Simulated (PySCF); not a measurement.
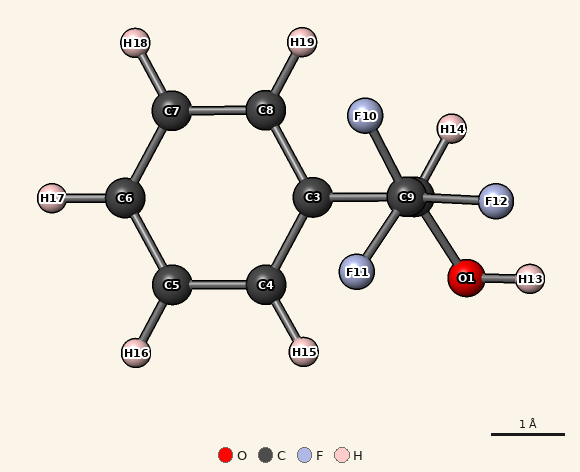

This is the input geometry for a relaxation of C₈H₇F₃O. The picture is a ball-and-stick view, seen at a tilt.

The start comes from GFN2-xTB.

These are results of PBE0-D3(BJ)/def2-SVP geometry optimisation, gas phase in PySCF 2.14.0, density-fitted response routines, not measurements.

```xyz
19

O    -1.7478   -0.2167   -1.7807
C    -1.3682   -0.6231   -0.4989
C     0.0640   -0.2326   -0.2148
C     0.5928    0.9213   -0.7745
C     1.8951    1.2906   -0.4876
C     2.6677    0.5164    0.3612
C     2.1370   -0.6326    0.9234
C     0.8372   -1.0098    0.6363
C    -2.2755    0.0401    0.5548
F    -2.0293   -0.4153    1.7893
F    -2.1628    1.3686    0.5914
F    -3.5737   -0.2268    0.2997
H    -2.6775   -0.4270   -1.9333
H    -1.4982   -1.7102   -0.3617
H    -0.0179    1.5137   -1.4366
H     2.3050    2.1888   -0.9239
H     3.6835    0.8070    0.5850
H     2.7360   -1.2379    1.5870
H     0.4228   -1.9050    1.0764
```

**Predict the outcome.**

F10 moves most after the best rigid fit: 0.18 Å. By element the largest moves are F 0.18 Å, H 0.15 Å, O 0.12 Å, C 0.07 Å. Near-neighbour distances that change, for instance: C4–H15 1.078 → 1.091 Å, C2–C9 1.541 → 1.530 Å, C3–C4 1.387 → 1.396 Å, C4–C5 1.384 → 1.393 Å. Bond angles that change, for instance: C3–C2–C9 108.6° → 110.9°. After 5 geometry steps the energy has fallen by 0.058 eV. Largest force component: 0.56 eV/Å at the start, 0.015 eV/Å at the end. The run took of the order of 2.1 core-minutes on a shared host.

Step by step:

```csv
step,"E − E(0), eV","largest force component, eV/Å"
0,0.0000,0.5588
1,-0.0550,0.2865
2,-0.0578,0.0714
3,-0.0582,0.0327
4,-0.0582,0.0443
5,-0.0584,0.0147
```

The structure at the end:

```xyz
19

O    -1.7658   -0.1077   -1.7462
C    -1.3741   -0.5927   -0.4997
C     0.0602   -0.2235   -0.2241
C     0.6191    0.9021   -0.8325
C     1.9310    1.2705   -0.5444
C     2.6885    0.5233    0.3563
C     2.1313   -0.5993    0.9669
C     0.8219   -0.9733    0.6751
C    -2.3006   -0.0233    0.5761
F    -2.0741   -0.5860    1.7618
F    -2.1826    1.2921    0.7057
F    -3.5799   -0.2804    0.2431
H    -2.7049   -0.2933   -1.8606
H    -1.4868   -1.6926   -0.4249
H     0.0163    1.4756   -1.5380
H     2.3649    2.1496   -1.0269
H     3.7173    0.8146    0.5812
H     2.7211   -1.1912    1.6707
H     0.3873   -1.8551    1.1530
```

After the run, drawn alike:

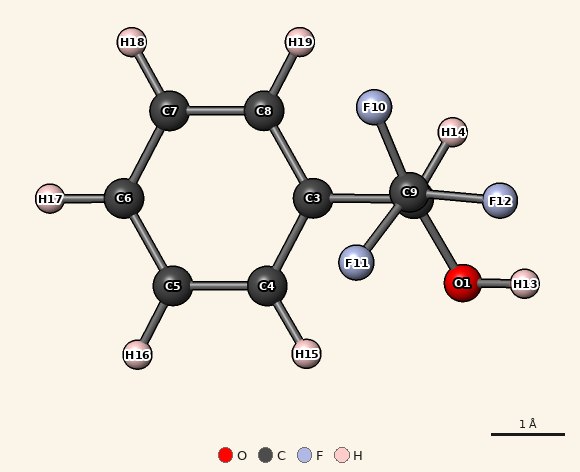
